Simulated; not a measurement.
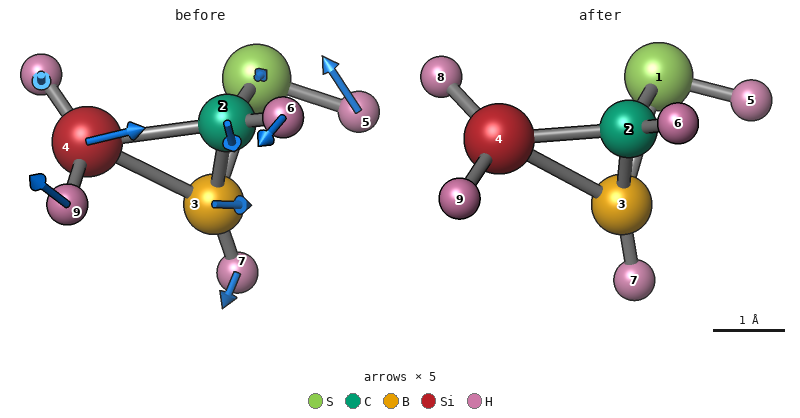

The structure of CH5BSSi (charge +1, multiplicity 2) before (left) and after (right) a relaxation, at one scale. The blue arrows give the displacements, magnified 5 times.

A ball-and-stick model, seen at a tilt.

These are results of UKS wB97M-V/aug-cc-pVDZ, not measurements.

The input:
```yaml
crystal:
  periodic: [false, false, false]
  atoms:
    - {symbol: S, position_ang: [-0.773590, 0.364447, -1.431230]}
    - {symbol: C, position_ang: [-0.320066, 0.667465, 0.402821]}
    - {symbol: B, position_ang: [0.868170, -0.072154, -0.383981]}
    - {symbol: Si, position_ang: [-0.306885, -1.236050, 1.053889]}
    - {symbol: H, position_ang: [-0.112741, 1.625462, -1.973134]}
    - {symbol: H, position_ang: [-0.335284, 1.654400, 0.635572]}
    - {symbol: H, position_ang: [1.907375, -0.093837, -0.906683]}
    - {symbol: H, position_ang: [-1.291309, -2.015673, 0.613266]}
    - {symbol: H, position_ang: [0.467695, -1.144261, 2.196775]}
basis:
  gaussian: {orbitals: aug-cc-pVDZ, nuclear_model: gaussian}
total_charge: 1
magnetization: {spin_polarized: true, initial_magnetization: 1}
hamiltonian: {xc: {name: wB97M-V}}
relax: {f_tol: 0.001, max_steps: 3}
```

Run as
```bash
dft run in.yaml --threads 2 --pin off --events-out ev --progress --plain --max-ram 4352MiB
```

**Describe what moved and what it gained.**

The relaxation stopped without meeting its thresholds, so the last structure isn't shown to be converged. The input was poor on purpose: steps. The energy falls by 1.310 eV in 2 geometry steps. Largest force component: 6.2 eV/Å at the start, 0.47 eV/Å at the end. H9 moves most after the best rigid fit: 0.20 Å. By element the largest moves are H 0.20 Å, Si 0.20 Å, B 0.15 Å, C 0.14 Å, S 0.05 Å. Among the contacts that change: C2–Si4 2.012 → 1.841 Å, S1–H5 1.523 → 1.357 Å, Si4–H8 1.331 → 1.480 Å, Si4–H9 1.384 → 1.483 Å. Among the angles between lasting bonds that change: Si4–C2–H6 147.8° → 129.9°, H8–Si4–H9 136.6° → 123.7°, C2–Si4–H9 102.0° → 114.7°.

Cost: the run behind this (9 atoms in its input) lasted 60 s of wall time on 2 threads of Arm Neoverse V2. The host was shared with other jobs. The program was a development build.
